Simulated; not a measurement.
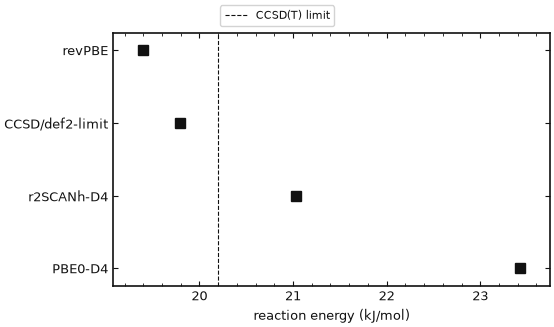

Electronic reaction energy of Si₂H₅SF (F[SiH2][SiH2]S) + BH₂F (BF) → BSiH₄SF (FB[SiH2]S) + SiH₃F (F[SiH3]) (SMILES in brackets) at several levels (functionals in def2-TZVPP unless a basis is named), isolated molecules at PBE0-D4 triple-zeta geometries, minima by their frequencies, no zero-point or thermal terms. The line is frozen-core CCSD(T) at the basis limit (MP2 extrapolated from triple and quadruple zeta, plus CCSD(T) less MP2 in a smaller set). No dispersion term is added to revPBE.

What do zero-point energy and temperature add?

Zero-point change −0.8 kJ/mol; at 298.15 K and 1 bar the CCSD(T) limit plus thermal terms gives an enthalpy of reaction of 18.4 and a free energy of 18.5 kJ/mol (harmonic PBE0-D4 modes, ideal gas).

What range do the values span, the line included?

From 19.4 kJ/mol (revPBE) to 23.4 kJ/mol (PBE0-D4).

Known limits of this run: one conformer of each flexible molecule.
